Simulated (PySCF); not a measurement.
**Cl$_{4}$In (charge −1): density, localisation and related maps**

```xyz
5

In    0.0007    0.0004   -0.0014
Cl    0.0107   -0.0164    2.3572
Cl    2.2192    0.0108   -0.7950
Cl   -1.1200    1.9289   -0.7669
Cl   -1.1105   -1.9237   -0.7939
```

Geometry: GFN2-xTB.

Theory: PBE0/x2c-SVPall-2c, SCF density, gas phase, X2C in PySCF 2.14.0.

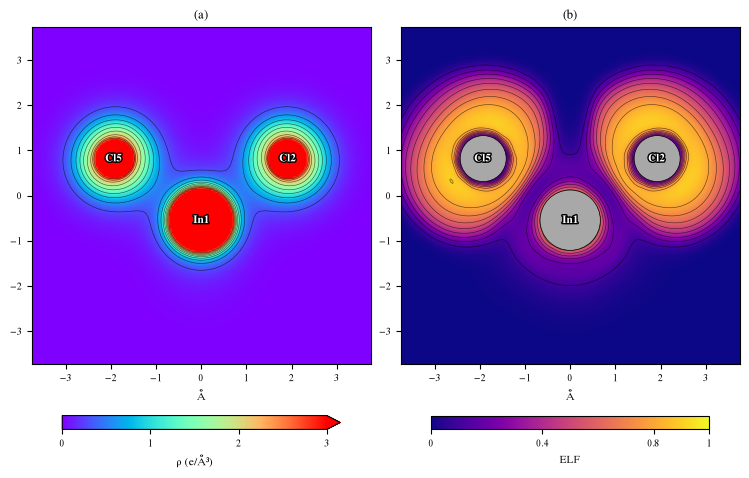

Figure 1. (a) electron density; (b) electron localisation function on the plane of atoms Cl2, In1 and Cl5. Grey discs cover the atomic cores in the ELF map.

**Describe what can be read from this map.**

- The section cuts through In and Cl sites.
- In–Cl (2.36 Å): ρ is about 0.5 e/Å³ halfway; the ELF peaks at about 0.85 in the valence shell of Cl, 0.8 Å from its nucleus, and drops to about 0.15 between the two atoms.
- The ELF also peaks beside Cl5 and Cl2, away from the bonds: lone-pair regions.

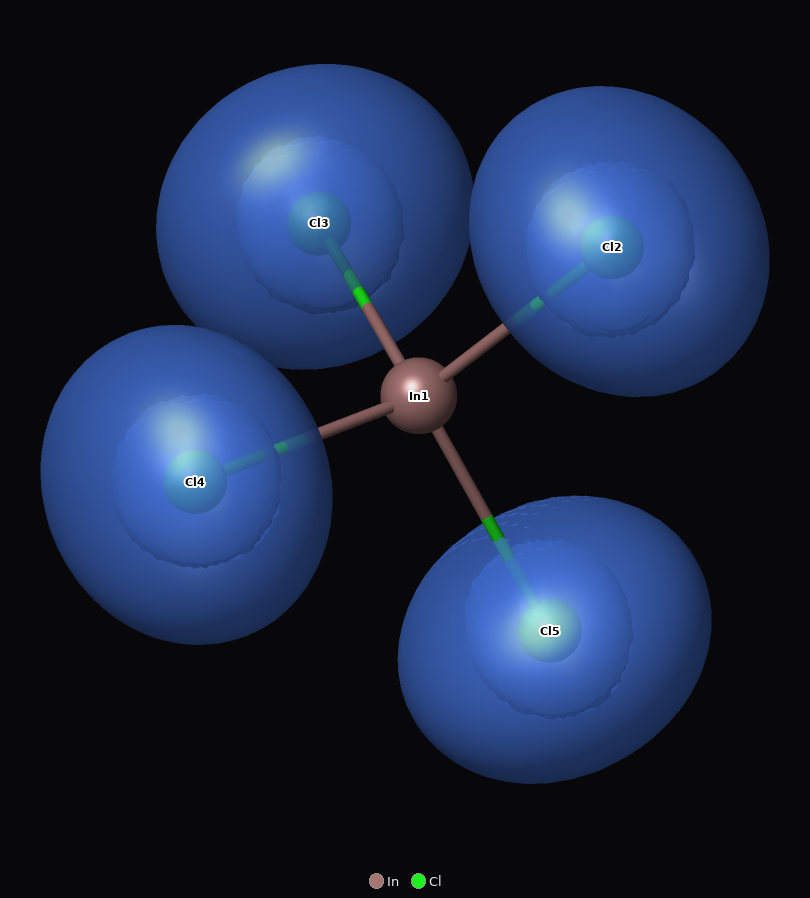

Figure 2. Isosurface of the electron localisation function at 0.75 (blue), seen at an oblique angle. Core shells and regions of very low density are left out.

**Where are the electrons localised?**

At this value the surface marks out four regions wrapped around Cl (the valence shell of each).

Cost: the PBE0/x2c-SVPall-2c NMR shielding run behind this (5 atoms in its input) needed 98 s (wall time) on one thread of Intel Xeon Platinum 8488C, with a peak memory of 0.96 GiB. The host was shared with other jobs.
